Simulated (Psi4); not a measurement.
Run report: AlH3, excited-state calculation

AlH3, computed with TDDFT (B3LYP)/aug-cc-pVDZ, RKS (Psi4 1.11).

The geometry comes from this level: GFN2-xTB.

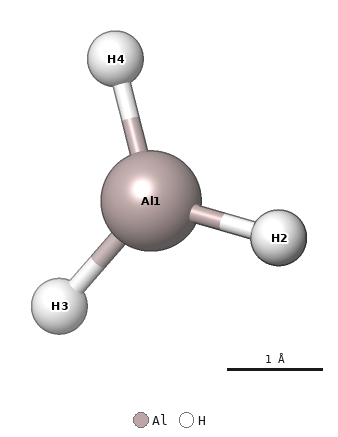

*The structure as given in the input (ball-and-stick view, seen at a tilt; atoms are numbered from 1 in the order of the input). Sticks mark near contacts.*

Bond lengths as drawn: Al–H 1.55 Å.

## The input (input.dat)
```python
memory 1600 mb

molecule {
  Al    -0.00001890    -0.00003779     0.00003779
  H      2.93408327    -0.05767444     0.02760890
  H     -1.41693555     2.56972517    -0.03613156
  H     -1.51712882    -2.51201294     0.00846597
  units bohr
  symmetry c1
}

set globals {
  basis aug-cc-pVDZ
  puream true
  scf_type pk
  dft_radial_points 99
  dft_spherical_points 590
  save_jk true
}

from psi4.driver.procrouting.response.scf_response import tdscf_excitations
energy_value, wavefunction = energy("b3lyp", return_wfn=True)
states = tdscf_excitations(wavefunction, states=1, tda=False)
```

Command:
```bash
psi4 -i input.dat -o output.dat -n 1
```

## Output
```
Psi4 1.11 release

   => Loading Basis Set <=

    Name: AUG-CC-PVDZ
    Role: ORBITAL
    Keyword: BASIS

         ---------------------------------------------------------
                                   SCF
                              RKS Reference
                        1 Threads,   1525 MiB Core
         ---------------------------------------------------------

  ==> Geometry <==

    Molecular point group: c1
    Full point group: C1

    Geometry (in Bohr), charge = 0, multiplicity = 1:

       Center              X                  Y                   Z               Mass
    ------------   -----------------  -----------------  -----------------  -----------------
         AL          -0.000002539295    -0.000005077246     0.000005712070    26.981538530000
         H            2.934099630705    -0.057641727246     0.027576822070     1.007825032230
         H           -1.416919189295     2.569757882754    -0.036163637930     1.007825032230
         H           -1.517112459295    -2.511980227246     0.008433892070     1.007825032230

  Running in c1 symmetry.

  Rotational constants: A =      4.62397  B =      4.62344  C =      2.31185 [cm^-1]
  Rotational constants: A = 138623.22937  B = 138607.32470  C =  69307.63834 [MHz]
  Nuclear repulsion =   13.879459649751499

  Charge       = 0
  Multiplicity = 1
  Electrons    = 16
  Nalpha       = 8
  Nbeta        = 8

  ==> Algorithm <==

  SCF Algorithm Type is PK.
  DIIS enabled.
  MOM disabled.
  Fractional occupation disabled.
  Guess Type is SAD.
  Energy threshold   = 1.00e-06
  Density threshold  = 1.00e-06
  Integral threshold = 1.00e-12

  ==> Primary Basis <==

  Basis Set: AUG-CC-PVDZ
    Blend: AUG-CC-PVDZ
    Number of shells: 26
    Number of basis functions: 54
    Number of Cartesian functions: 56
    Spherical Harmonics?: true
    Max angular momentum: 2

  ==> DFT Potential <==

   => LibXC <=

    Version 7.1.2

   => Composite Functional: B3LYP <=

    B3LYP Hyb-GGA Exchange-Correlation Functional

    Deriv               =              1
    GGA                 =           TRUE
    Meta                =          FALSE

    Exchange Hybrid     =           TRUE
    MP2 Hybrid          =          FALSE

   => Exchange Functionals <=

    0.0800   Slater exchange
    0.7200         Becke 88

   => Exact (HF) Exchange <=

    0.2000               HF

   => Correlation Functionals <=

    0.1900   Vosko, Wilk & Nusair (VWN5_RPA)
    0.8100   Lee, Yang & Parr

   => LibXC Density Thresholds  <==

    XC_HYB_GGA_XC_B3LYP:  1.00E-15

   => Molecular Quadrature <=

    Radial Scheme          =       TREUTLER
    Pruning Scheme         =           NONE
    Nuclear Scheme         =       TREUTLER

    Blocking Scheme        =         OCTREE
    BS radius alpha        =              1
    Pruning alpha          =              1
    Radial Points          =             99
    Spherical Points       =            590
    Total Points           =         227771
    Total Blocks           =           1689
    Max Points             =            256
    Max Functions          =             54
    Weights Tolerance      =       1.00E-15

  ==> Integral Setup <==

  Using in-core PK algorithm.
   Calculation information:
      Number of atoms:                   4
      Number of AO shells:              26
      Number of primitives:             74
      Number of atomic orbitals:        56
      Number of basis functions:        54

      Integral cutoff                 1.00e-12
      Number of threads:                 1

  Performing in-core PK
  Using 2206710 doubles for integral storage.
  We computed 61776 shell quartets total.
  Whereas there are 61776 unique shell quartets.

  ==> DiskJK: Disk-Based J/K Matrices <==

    J tasked:                  Yes
    K tasked:                  Yes
    wK tasked:                  No
    Memory [MiB]:              781
    Schwarz Cutoff:          1E-12

  Cached 100.0% of DFT collocation blocks in 0.354 [GiB].

  Minimum eigenvalue in the overlap matrix is 1.4332052109E-03.
  Reciprocal condition number of the overlap matrix is 2.2608091004E-04.
    Using symmetric orthogonalization.

  ==> Pre-Iterations <==

  SCF Guess: Superposition of Atomic Densities via on-the-fly atomic UHF (no occupation information).

   -------------------------
    Irrep   Nso     Nmo
   -------------------------
     A         54      54
   -------------------------
    Total      54      54
   -------------------------

  ==> Iterations <==

                        Total Energy        Delta E     RMS |[F,P]|

   @RKS iter SAD:  -243.77481774659637   -2.43775e+02   0.00000e+00
   @RKS iter   1:  -244.18589381610568   -4.11076e-01   3.38273e-03 ADIIS/DIIS
   @RKS iter   2:  -244.21582243242545   -2.99286e-02   9.14994e-04 ADIIS/DIIS
   @RKS iter   3:  -244.21830350976188   -2.48108e-03   5.32252e-05 DIIS
   @RKS iter   4:  -244.21831094568290   -7.43592e-06   8.54752e-06 DIIS
   @RKS iter   5:  -244.21831110279382   -1.57111e-07   5.31285e-07 DIIS
  Energy and wave function converged.

  ==> Post-Iterations <==

   Electrons on quadrature grid:
      Ntotal   =   15.9999865469 ; deviation = -1.345e-05

    Orbital Energies [Eh]
    ---------------------

    Doubly Occupied:

       1A    -56.055886     2A     -4.141634     3A     -2.699952
       4A     -2.691244     5A     -2.691244     6A     -0.428447
       7A     -0.309518     8A     -0.309511

    Virtual:

       9A     -0.073999    10A      0.007394    11A      0.015215
      12A      0.015221    13A      0.025228    14A      0.030050
      15A      0.049411    16A      0.049414    17A      0.076121
      18A      0.076130    19A      0.077745    20A      0.077745
      21A      0.096082    22A      0.168690    23A      0.223000
      24A      0.223005    25A      0.230018    26A      0.247236
      27A      0.247239    28A      0.251704    29A      0.290526
      30A      0.290527    31A      0.300328    32A      0.353943
      33A      0.353951    34A      0.375787    35A      0.418635
      36A      0.452712    37A      0.452718    38A      0.556552
      39A      0.556562    40A      0.700868    41A      0.704901
      42A      0.704911    43A      0.951303    44A      0.983848
      45A      0.983885    46A      1.583265    47A      1.632414
      48A      1.663127    49A      1.663135    50A      1.706401
      51A      1.706411    52A      1.761864    53A      1.935610
      54A      1.935621

    Final Occupation by Irrep:
              A
    DOCC [     8 ]
    NA   [     8 ]
    NB   [     8 ]

  @RKS Final Energy:  -244.21831110279382

   => Energetics <=

    Nuclear Repulsion Energy =             13.8794596497514995
    One-Electron Energy =                -366.1656035878165198
    Two-Electron Energy =                 124.0026571170357812
    DFT Exchange-Correlation Energy =     -15.9348242817645787
    Empirical Dispersion Energy =           0.0000000000000000
    VV10 Nonlocal Energy =                  0.0000000000000000
    Total Energy =                       -244.2183111027938480

Computation Completed

Properties will be evaluated at   0.000000,   0.000000,   0.000000 [a0]

Properties computed using the SCF density matrix

 Multipole Moments:

 ------------------------------------------------------------------------------------
     Multipole            Electronic (a.u.)      Nuclear  (a.u.)        Total (a.u.)
 ------------------------------------------------------------------------------------

 L = 1.  Multiply by 2.5417464519 to convert [e a0] to [Debye]
 Dipole X            :         -0.0000656            0.0000350           -0.0000307
 Dipole Y            :         -0.0001283            0.0000699           -0.0000583
 Dipole Z            :          0.0001326           -0.0000787            0.0000539
 Magnitude           :                                                    0.0000851

 ------------------------------------------------------------------------------------

	total time  =          5 seconds =       0.08 minutes

******************************************************************************************
**********                               WARNING                                **********
**********       The names of excited state variables changed between 1.5       **********
**********     and 1.6. For a quick solution, remove the symmetry specifier     **********
**********   from the variable name. For full details, see 'Notes on Psivars'   **********
**********                        in the documentation.                         **********
******************************************************************************************

         ---------------------------------------------------------
                         TDSCF excitation energies
         ---------------------------------------------------------

  ==> Options <==

     Residual threshold  : 1.0000e-04
     Initial guess       : denominators
     Reference           : RHF
     Solver type         : RPA (Hamiltonian)

  ==> Requested Excitations <==

      1 singlet states with A symmetry

  ==> Seeking the lowest 1 singlet states with A symmetry

                        Generalized Hamiltonian Solver

  ==> Options <==

    Max number of iterations        = 60
    Eigenvector tolerance           = 1.0000e-04
    Max number of expansion vectors = 200

  => Iterations <=
                              Max[D[value]]     Max[|R|]   # vectors
  HamiltonianSolver iter   1:   1.92876e-01  5.80397e-02      4
  HamiltonianSolver iter   2:   1.17803e-03  9.37000e-03      6
  HamiltonianSolver iter   3:   1.35875e-05  2.50481e-03      8
  HamiltonianSolver iter   4:   1.36445e-06  3.25635e-04     10
  HamiltonianSolver iter   5:   2.37234e-08  5.15151e-05     12      Converged

******************************************************************************************
**********                               WARNING                                **********
**********  Length-gauge rotatory strengths are **NOT** gauge-origin invariant  **********
******************************************************************************************

                                    Excitation Energy         Total Energy        Oscillator Strength             Rotatory Strength
     #   Sym: GS->ES (Trans)        au              eV              au          au (length)    au (velocity)    au (length)    au (velocity)
    ---- -------------------- --------------- --------------- --------------- --------------- --------------- --------------- ---------------
     1        A->A (1 A)       0.19168         5.21597        -244.02663       0.0000          0.0000          0.0000          0.0000

Contributing excitations and de-excitations
Only contributions with abs(coeff) > 1.00e-01 will be printed:

Excited State    1 (1 A):   0.19168 au   237.70 nm f = 0.0000
  Sums of squares: Xssq =  1.000635e+00; Yssq =  6.351267e-04; Xssq - Yssq =  1.000000e+00
      8a  ->   9a     0.998691 (99.738%)

******************************************************************************************
**********                               WARNING                                **********
**********       The names of excited state variables changed between 1.5       **********
**********     and 1.6. For a quick solution, remove the symmetry specifier     **********
**********   from the variable name. For full details, see 'Notes on Psivars'   **********
**********                        in the documentation.                         **********
******************************************************************************************

    Psi4 run time: 0:00:10.30
```

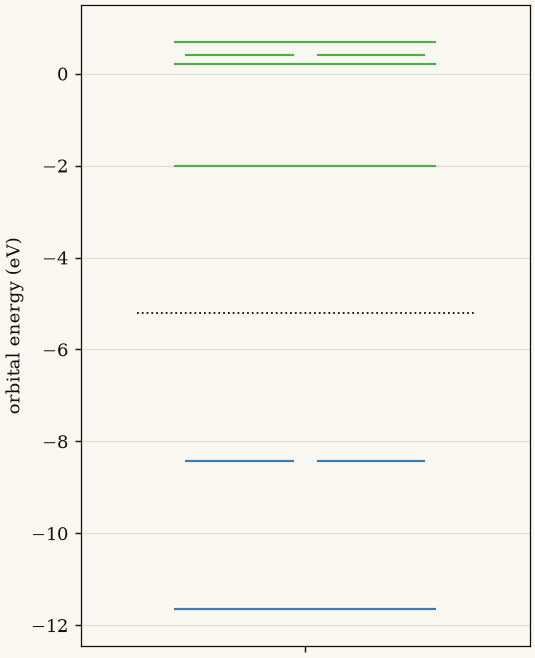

*Orbital energies near the frontier; the dotted line parts filled from empty levels, and levels within 0.02 eV of each other stand side by side.*

Highest filled −8.42 eV, lowest empty −2.01 eV, 6.41 eV apart.

## Key numbers

- outcome: converged
- total energy: −244.218311 hartree
- basis functions: 54
- HOMO: −8.42 eV
- LUMO: −2.01 eV
- dipole moment: 0.00 D
- lowest excitation: 5.22 eV
- hardware: 1 thread of Intel Xeon @ 3.00GHz (Skylake/Cascade Lake), 16 GiB of memory available, shared host
- wall time: 12 s
- peak memory: 0.68 GiB
